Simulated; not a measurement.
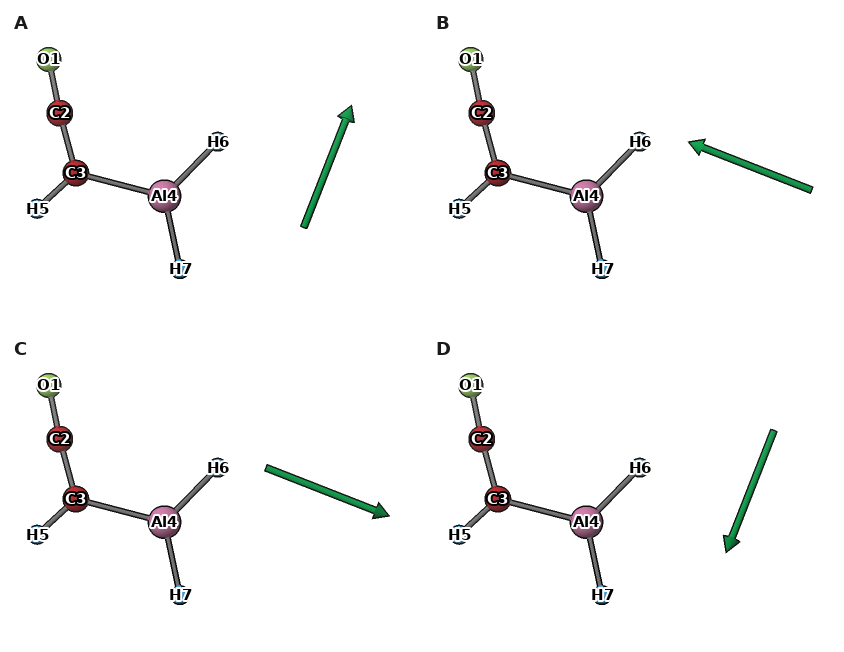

The same molecule four times, each with an arrow. Computed geometry: PBE-D4/def2-SVP optimisation. No frequency run is at hand to confirm it as a minimum. Method: RKS PBE-D4/def2-SVP.

### Which arrow points along the dipole moment, from the negative to the positive end?

D. The dipole moment is 1.11 D; it points from the side of O1 to the side of H7 (the outermost atoms at the two ends).

Time and hardware: the run behind this (7 atoms in its input) took 6.5 s of wall time on 2 threads of Arm Neoverse V2. The host was shared, so the time is rough. The program was a development build.
